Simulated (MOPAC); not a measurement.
## Geometry relaxation of C$_{2}$H$_{6}$Cl$_{2}$S$_{2}$Sn (part 1 of 3)

C$_{2}$H$_{6}$Cl$_{2}$S$_{2}$Sn, computed with PM3, closed shell (MOPAC 23.2.5).

The atoms were displaced at random from an optimised geometry.

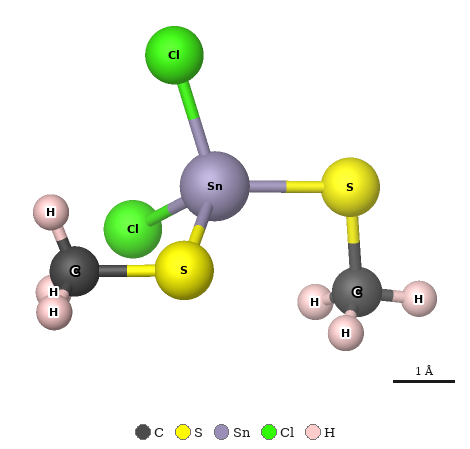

**Figure 1.** The input geometry (ball-and-stick view, seen at a tilt). Sticks mark near contacts. Bond lengths as drawn: Cl–Sn 2.31 to 2.36 Å, C–H 1.06 to 1.10 Å, C–S 1.82 to 1.84 Å and S–Sn 2.33 to 2.35 Å.

## Key numbers

| quantity | value |
| --- | --- |
| outcome | converged |
| total energy | −52.160708 hartree |
| dispersion energy | 0.000000 hartree |
| heat of formation | −57.63 kcal/mol |
| basis functions | 34 |
| largest force | 0.001 eV/Å |
| HOMO | −9.92 eV |
| LUMO | −3.58 eV |
| dipole moment | 2.89 D |
| hardware | 1 thread of Arm Neoverse N1, 16 GiB of memory available, shared host |
| wall time | 0.7 s |
| peak memory | 0.096 GiB |

## Remarks

Notes on the run: HEAT OF FORMATION IS ESSENTIALLY STATIONARY. MOPAC's energies along a path are heats of formation.

## Input (job.mop)
```
PM3 BONDS CYCLES=300 GNORM=0.01 MULLIK DISP AUX(PRECISION=6) T=10M THREADS=1
job C2H6Cl2S2Sn
C[S][Sn]([Cl])([Cl])[S]C
C -2.446605 1 1.139777 1 -0.736669 1
S -1.300552 1 1.037317 1 0.668933 1
Sn 0.732568 1 0.624849 1 -0.439242 1
Cl 0.293346 1 -1.040065 1 -2.056204 1
Cl 1.403867 1 2.458619 1 -1.673628 1
S 2.474849 1 -0.044281 1 0.962996 1
C 1.791877 1 -1.661909 1 1.499716 1
H -3.429153 1 1.251469 1 -0.335649 1
H -2.413223 1 0.230343 1 -1.333498 1
H -2.213980 1 1.988629 1 -1.352891 1
H 1.649967 1 -2.320559 1 0.630654 1
H 0.886118 1 -1.538385 1 2.038954 1
H 2.571996 1 -2.112999 1 2.136311 1
```

Launched with:
```bash
mopac job.mop
```

## Log
```
MOPAC v23.2.5
PM3 CALCULATION RESULTS

 *  PM3        - The PM3 Hamiltonian to be used
 *  THREADS=1  - MULTI-THREADING NOT USED
 *  CYCLES=    - DO A MAXIMUM OF 300 STEPS
 *  GNORM      - EXIT WHEN GRADIENT NORM DROPS BELOW 0.010
 *  AUX        - OUTPUT AUXILIARY INFORMATION
 *  DISP       - PRINT DISPERSION AND HYDROGEN BOND ENERGIES
 *  BONDS      - FINAL BOND-ORDER MATRIX TO BE PRINTED
 *  MULLIK     - THE MULLIKEN ANALYSIS TO BE PERFORMED
PM3 BONDS CYCLES=300 GNORM=0.01 MULLIK DISP AUX(PRECISION=6) T=10M THREADS=1
 job C2H6Cl2S2Sn
 C[S][Sn]([Cl])([Cl])[S]C
   ATOM   CHEMICAL          X               Y               Z
  NUMBER   SYMBOL      (ANGSTROMS)     (ANGSTROMS)     (ANGSTROMS)

     1       C         -2.44660500  *   1.13977700  *  -0.73666900  *
     2       S         -1.30055200  *   1.03731700  *   0.66893300  *
     3      Sn          0.73256800  *   0.62484900  *  -0.43924200  *
     4      Cl          0.29334600  *  -1.04006500  *  -2.05620400  *
     5      Cl          1.40386700  *   2.45861900  *  -1.67362800  *
     6       S          2.47484900  *  -0.04428100  *   0.96299600  *
     7       C          1.79187700  *  -1.66190900  *   1.49971600  *
     8       H         -3.42915300  *   1.25146900  *  -0.33564900  *
     9       H         -2.41322300  *   0.23034300  *  -1.33349800  *
    10       H         -2.21398000  *   1.98862900  *  -1.35289100  *
    11       H          1.64996700  *  -2.32055900  *   0.63065400  *
    12       H          0.88611800  *  -1.53838500  *   2.03895400  *
    13       H          2.57199600  *  -2.11299900  *   2.13631100  *

          CARTESIAN COORDINATES

    NO.       ATOM           X           Y           Z

     1         C         -2.4466      1.1398     -0.7367
     2         S         -1.3006      1.0373      0.6689
     3        Sn          0.7326      0.6248     -0.4392
     4        Cl          0.2933     -1.0401     -2.0562
     5        Cl          1.4039      2.4586     -1.6736
     6         S          2.4748     -0.0443      0.9630
     7         C          1.7919     -1.6619      1.4997
     8         H         -3.4292      1.2515     -0.3356
     9         H         -2.4132      0.2303     -1.3335
    10         H         -2.2140      1.9886     -1.3529
    11         H          1.6500     -2.3206      0.6307
    12         H          0.8861     -1.5384      2.0390
    13         H          2.5720     -2.1130      2.1363

           Empirical Formula: C2 H6 S2 Sn Cl2  =    13 atoms

      MOLECULAR POINT GROUP   :   C1

      RHF CALCULATION, NO. OF DOUBLY OCCUPIED LEVELS = 22

          Geometry optimization using EF

          DIAGONAL MATRIX USED AS START HESSIAN
```

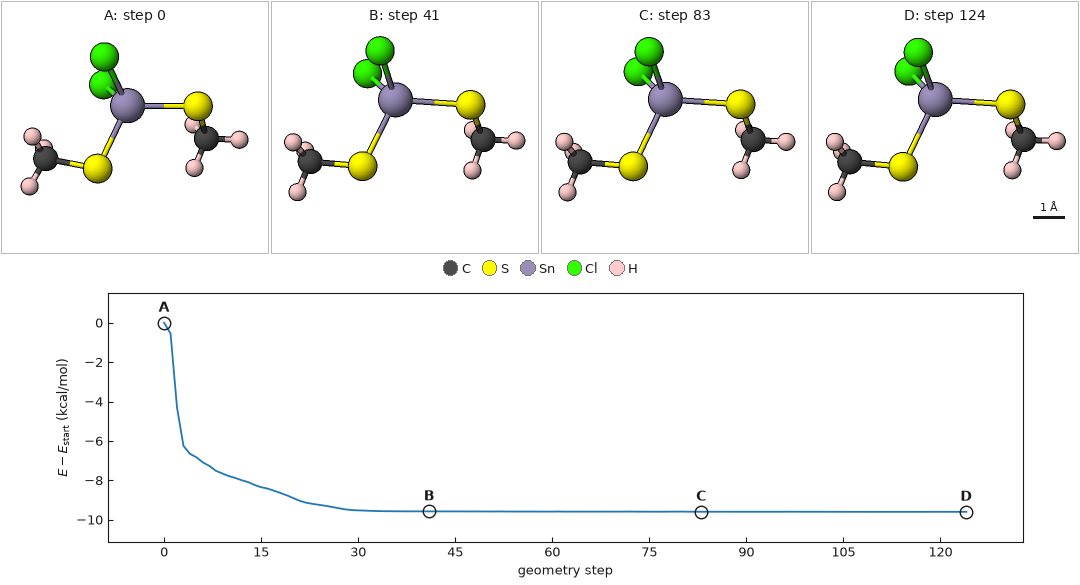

**Figure 2.** Frames of the relaxation (ball-and-stick view, seen at a tilt) above the curves, on which the letters mark them (steps are counted from 0).

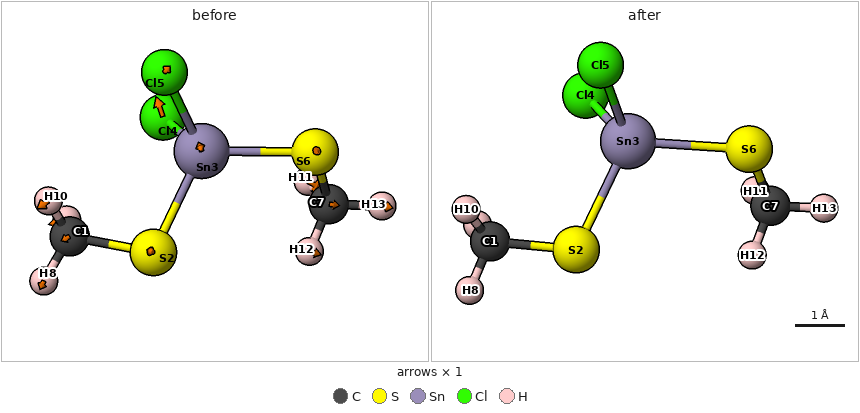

**Figure 3.** Before (left) and after (right) the relaxation, at one scale (ball-and-stick view, seen at a tilt). The orange arrows give the displacements, at true length. After 124 geometry steps the energy has fallen by 9.60 kcal/mol. The largest force component goes from 1.6 to 0.0009 eV/Å. The largest move after the best rigid fit is that of Cl4, 0.48 Å. Largest moves by element: Cl 0.48 Å, H 0.42 Å, C 0.24 Å, Sn 0.24 Å, S 0.22 Å. Among the contacts that change: Sn3–S6 2.334 → 2.498 Å, S2–Sn3 2.352 → 2.503 Å, Sn3–Cl5 2.310 → 2.368 Å, S6–C7 1.836 → 1.796 Å. Among the angles that change: Sn3–S6–C7 98.7° → 107.6°, C1–S2–Sn3 101.0° → 108.3°, S6–C7–H11 110.2° → 113.8°. (Atoms are counted from 1 in the order of the input.)

```
 CYCLE:     1 TIME:   0.008 TIME LEFT: 10.00M  GRAD.:    88.772 HEAT: -48.03561
 CYCLE:     2 TIME:   0.008 TIME LEFT: 10.00M  GRAD.:   116.475 HEAT: -48.58023
 CYCLE:     3 TIME:   0.008 TIME LEFT: 10.00M  GRAD.:    70.832 HEAT: -52.33890
 CYCLE:     4 TIME:   0.008 TIME LEFT: 10.00M  GRAD.:    33.248 HEAT: -54.28784
 CYCLE:     5 TIME:   0.008 TIME LEFT: 10.00M  GRAD.:    22.242 HEAT: -54.69180
 CYCLE:     6 TIME:   0.008 TIME LEFT: 10.00M  GRAD.:    29.998 HEAT: -54.86494
 CYCLE:     7 TIME:   0.000 TIME LEFT: 10.00M  GRAD.:    25.141 HEAT: -55.12696
 CYCLE:     8 TIME:   0.008 TIME LEFT: 10.00M  GRAD.:    24.546 HEAT: -55.30143
 CYCLE:     9 TIME:   0.000 TIME LEFT: 10.00M  GRAD.:    11.912 HEAT: -55.55068
 CYCLE:    10 TIME:   0.008 TIME LEFT: 10.00M  GRAD.:     9.509 HEAT: -55.68755
[... 105 lines of further cycles ...]
 CYCLE:   116 TIME:   0.000 TIME LEFT:  9.99M  GRAD.:     0.036 HEAT: -57.63406
 CYCLE:   117 TIME:   0.008 TIME LEFT:  9.99M  GRAD.:     0.040 HEAT: -57.63404
 CYCLE:   118 TIME:   0.008 TIME LEFT:  9.99M  GRAD.:     0.110 HEAT: -57.63391
 CYCLE:   119 TIME:   0.000 TIME LEFT:  9.99M  GRAD.:     0.058 HEAT: -57.63398
 CYCLE:   120 TIME:   0.008 TIME LEFT:  9.99M  GRAD.:     0.804 HEAT: -57.63347
 CYCLE:   121 TIME:   0.000 TIME LEFT:  9.99M  GRAD.:     0.518 HEAT: -57.63312
 CYCLE:   122 TIME:   0.008 TIME LEFT:  9.99M  GRAD.:     0.825 HEAT: -57.63266
 CYCLE:   123 TIME:   0.008 TIME LEFT:  9.99M  GRAD.:     0.453 HEAT: -57.63389
 CYCLE:   124 TIME:   0.000 TIME LEFT:  9.99M  GRAD.:     0.043 HEAT: -57.63393
 CYCLE:   125 TIME:   0.008 TIME LEFT:  9.99M  GRAD.:     0.043 HEAT: -57.63395

 HEAT OF FORMATION IS ESSENTIALLY STATIONARY

 -------------------------------------------------------------------------------
 PM3 BONDS CYCLES=300 GNORM=0.01 MULLIK DISP AUX(PRECISION=6) T=10M THREADS=1
 job C2H6Cl2S2Sn
 C[S][Sn]([Cl])([Cl])[S]C

     GEOMETRY OPTIMISED USING EIGENVECTOR FOLLOWING (EF).
     SCF FIELD WAS ACHIEVED

                              PM3 CALCULATION

          FINAL HEAT OF FORMATION =        -57.63395 KCAL/MOL =    -241.14043 KJ/MOL

          TOTAL ENERGY            =     -32731.33847 KCAL/MOL = ELECTRONIC ENERGY + CORE-CORE REPULSION
          ENERGY OF ATOMS         =      32673.70453 KCAL/MOL
                              SUM =        -57.63395 KCAL/MOL
          DISPERSION ENERGY       =          0.00000 KCAL/MOL
                              SUM =        -57.63395 KCAL/MOL = FINAL HEAT OF FORMATION

          TOTAL ENERGY            =      -1419.36517 EV
          ELECTRONIC ENERGY       =      -4758.65612 EV
          CORE-CORE REPULSION     =       3339.29095 EV
          COSMO AREA              =        205.80 SQUARE ANGSTROMS
          COSMO VOLUME            =        219.15 CUBIC ANGSTROMS

          GRADIENT NORM           =          0.04253          =       0.01180 PER ATOM
          IONIZATION POTENTIAL    =          9.921982 EV
          HOMO LUMO ENERGIES (EV) =         -9.922 -3.583
          NO. OF FILLED LEVELS    =         22
          MOLECULAR WEIGHT        =        283.7854         POINT GROUP:  C1

          MOLECULAR DIMENSIONS (Angstroms)

            Atom       Atom       Distance
            H    13    H    10     7.67702
            H     8   Cl     5     5.10384
            S     2   Cl     4     3.36025

          SCF CALCULATIONS        =        134

          WALL-CLOCK TIME         =      0.672 SECONDS
          COMPUTATION TIME        =      0.521 SECONDS

   ATOM   CHEMICAL          X               Y               Z
  NUMBER   SYMBOL      (ANGSTROMS)     (ANGSTROMS)     (ANGSTROMS)

     1       C         -2.70983819  *   1.23106299  *  -0.61620391  *
     2       S         -1.42574927  *   0.98732555  *   0.61763582  *
     3      Sn          0.73876566  *   0.58420759  *  -0.57199870  *
     4      Cl          0.37680208  *  -0.97213025  *  -2.33203511  *
     5      Cl          1.53506382  *   2.52969812  *  -1.66143138  *
     6       S          2.52995283  *  -0.17913636  *   0.99247967  *
     7       C          1.94278530  *  -1.66916271  *   1.80491930  *
     8       H         -3.64879217  *   1.35337617  *  -0.05612487  *
     9       H         -2.83788458  *   0.37971854  *  -1.29386297  *
    10       H         -2.56840680  *   2.13161355  *  -1.22384432  *
    11       H          1.75538006  *  -2.50282793  *   1.11918988  *
    12       H          1.04260366  *  -1.51780992  *   2.41110371  *
    13       H          2.75156902  *  -1.97658026  *   2.48522204  *

                             CARTESIAN COORDINATES

   1    C       -2.709838189     1.231062988    -0.616203906
   2    S       -1.425749268     0.987325554     0.617635816
   3   Sn        0.738765658     0.584207595    -0.571998696
   4   Cl        0.376802076    -0.972130246    -2.332035111
   5   Cl        1.535063822     2.529698125    -1.661431384
   6    S        2.529952831    -0.179136361     0.992479667
   7    C        1.942785297    -1.669162709     1.804919303
   8    H       -3.648792172     1.353376169    -0.056124871
   9    H       -2.837884581     0.379718543    -1.293862966
  10    H       -2.568406798     2.131613553    -1.223844318
  11    H        1.755380062    -2.502827935     1.119189882
  12    H        1.042603659    -1.517809918     2.411103714
  13    H        2.751569021    -1.976580263     2.485222041

           Empirical Formula: C2 H6 S2 Sn Cl2  =    13 atoms

      MOLECULAR POINT GROUP   :   C1

                  EIGENVALUES
 -55.15536 -55.07710 -32.56198 -32.44575 -23.10267 -22.97016 -16.59912 -15.84627
 -15.46583 -15.41478 -14.91207 -14.15678 -14.01725 -12.80764 -12.19747 -12.09873
 -11.39006 -11.26724 -10.99811 -10.63123  -9.97016  -9.92198  -3.58291  -2.41656
  -1.81915  -1.53990   0.08300   0.14305   3.14838   3.20740   3.21588   3.22728
   3.26535   3.27852

              NET ATOMIC CHARGES AND DIPOLE CONTRIBUTIONS

  ATOM NO.   TYPE          CHARGE      No. of ELECS.   s-Pop       p-Pop
    1          C          -0.168261        4.1683     1.14256     3.02571
    2          S          -0.153443        6.1534     1.92764     4.22581
    3         Sn           0.520414        3.4796     1.24854     2.23105
    4         Cl          -0.238361        7.2384     1.97943     5.25893
    5         Cl          -0.182161        7.1822     1.97931     5.20285
    6          S          -0.104737        6.1047     1.92746     4.17728
    7          C          -0.175293        4.1753     1.14318     3.03211
    8          H           0.096092        0.9039     0.90391
    9          H           0.076285        0.9237     0.92372
   10          H           0.076111        0.9239     0.92389
   11          H           0.076364        0.9236     0.92364
   12          H           0.078723        0.9213     0.92128
   13          H           0.098268        0.9017     0.90173
 DIPOLE           X         Y         Z       TOTAL
 POINT-CHG.    -0.922    -0.749     2.265     2.558
 HYBRID        -1.142    -0.745    -0.894     1.631
 SUM           -2.064    -1.494     1.371     2.893

          ATOMIC ORBITAL ELECTRON POPULATIONS

     Atom    s        px        py        pz
    1  C   1.14256   0.97325   1.05507   0.99739
    2  S   1.92764   1.12181   1.91488   1.18911
    3 Sn   1.24854   0.80723   0.69584   0.72798
    4 Cl   1.97943   1.94597   1.69385   1.61911
    5 Cl   1.97931   1.88562   1.50318   1.81404
    6  S   1.92746   1.29210   1.34634   1.53884
    7  C   1.14318   1.05363   0.95314   1.02535
    8  H   0.90391
    9  H   0.92372
   10  H   0.92389
   11  H   0.92364
   12  H   0.92128
   13  H   0.90173

          BONDING CONTRIBUTION OF EACH M.O.

  0.1180  0.1162  1.5982  1.5879  0.8584  0.8713  1.7132  1.9395  1.8181  1.8136
  1.8284  1.8630  1.7152  1.5107  0.8427  0.9371  0.0822  0.2564  0.7121  0.9313
  0.4160  0.4317 -2.4035 -1.9993 -1.9218 -1.8288 -1.9849 -1.9826 -1.9606 -1.9620
 -1.9797 -1.9786 -1.9794 -1.9802

            (VALENCIES)   BOND ORDERS

     1  C     (3.962)     2  S 1.005    10  H 0.985     9  H 0.984     8  H 0.965     3 Sn 0.011

     2  S     (2.096)     1  C 1.005     3 Sn 0.908     4 Cl 0.060     5 Cl 0.058     6  S 0.043

     3 Sn     (3.721)     6  S 0.945     5 Cl 0.930     2  S 0.908     4 Cl 0.877    13  H 0.016     8  H 0.015
                          7  C 0.012     1  C 0.011

     4 Cl     (1.053)     3 Sn 0.877     2  S 0.060     6  S 0.055     5 Cl 0.053

     5 Cl     (1.092)     3 Sn 0.930     2  S 0.058     4 Cl 0.053     6  S 0.038

     6  S     (2.118)     7  C 1.007     3 Sn 0.945     4 Cl 0.055     2  S 0.043     5 Cl 0.038

     7  C     (3.962)     6  S 1.007    11  H 0.984    12  H 0.984    13  H 0.964     3 Sn 0.012

     8  H     (0.991)     1  C 0.965     3 Sn 0.015

     9  H     (0.994)     1  C 0.984

    10  H     (0.994)     1  C 0.985

    11  H     (0.994)     7  C 0.984

    12  H     (0.994)     7  C 0.984

    13  H     (0.990)     7  C 0.964     3 Sn 0.016

           MULLIKEN POPULATION ANALYSIS

        MULLIKEN POPULATIONS AND CHARGES

      NO.  ATOM   POPULATION      CHARGE
        1    C     4.414500     -0.414500
        2    S     6.229845     -0.229845
        3   Sn     3.156752      0.843248
        4   Cl     7.318089     -0.318089
        5   Cl     7.259987     -0.259987
        6    S     6.177066     -0.177066
        7    C     4.423476     -0.423476
        8    H     0.825789      0.174211
        9    H     0.843523      0.156477
       10    H     0.843550      0.156450
       11    H     0.843437      0.156563
       12    H     0.840430      0.159570
       13    H     0.823557      0.176443

 *                    *
 * JOB ENDED NORMALLY *
 *                    *

 TOTAL JOB TIME:             0.68 SECONDS

 == MOPAC DONE ==
```

## Trajectory as extended XYZ (Å, eV, eV/Å), 37 of the 125 frames kept, from step=0 to step=124
```
13
Properties=species:S:1:pos:R:3:forces:R:3 step=0 energy=-2.08302
C    -2.4466    1.1398   -0.7367    0.9760  -0.4574   0.4584
S    -1.3006    1.0373    0.6689   -1.3359   0.2603   0.5794
Sn    0.7326    0.6248   -0.4392    0.1163   0.0586  -1.0419
Cl    0.2933   -1.0401   -2.0562   -0.0608  -0.2193  -0.2441
Cl    1.4039    2.4586   -1.6736    0.2039   0.5445  -0.4079
S     2.4748   -0.0443    0.9630    0.9079  -0.8872   1.0804
C     1.7919   -1.6619    1.4997    1.5789   0.3114  -0.8471
H    -3.4292    1.2515   -0.3356   -1.0480   0.1303   0.3910
H    -2.4132    0.2303   -1.3335   -0.0782  -0.2214  -0.2767
H    -2.2140    1.9886   -1.3529    0.0165   0.5837  -0.5436
H     1.6500   -2.3206    0.6307   -0.0990  -0.0499   0.2027
H     0.8861   -1.5384    2.0390   -0.9363  -0.0719   0.6512
H     2.5720   -2.1130    2.1363   -0.2412   0.0184  -0.0019
13
Properties=species:S:1:pos:R:3:forces:R:3 step=3 energy=-2.35414
C    -2.4339    1.1423   -0.7151   -0.1487  -0.4807   0.4230
S    -1.3528    1.0461    0.7265   -0.3088   0.0651  -0.1629
Sn    0.7393    0.6215   -0.4916    0.2168   0.1316  -0.0613
Cl    0.2849   -1.0623   -2.0949   -0.0149  -0.0875  -0.1021
Cl    1.4105    2.5068   -1.7125    0.0722   0.2034  -0.1783
S     2.5087   -0.0673    1.0634    0.1632  -0.1296   0.0171
C     1.8031   -1.6628    1.5021    0.7939  -0.0257  -0.1503
H    -3.4473    1.2544   -0.3150   -0.1841   0.0396  -0.0724
H    -2.4165    0.2334   -1.3358   -0.0165   0.0580   0.0892
H    -2.2207    1.9843   -1.3590    0.0479   0.4339  -0.2542
H     1.6440   -2.3302    0.6429   -0.0309   0.0583   0.1220
H     0.8844   -1.5589    2.0607   -0.4365  -0.1211   0.2815
H     2.5670   -2.1275    2.1450   -0.1538  -0.1453   0.0487
```
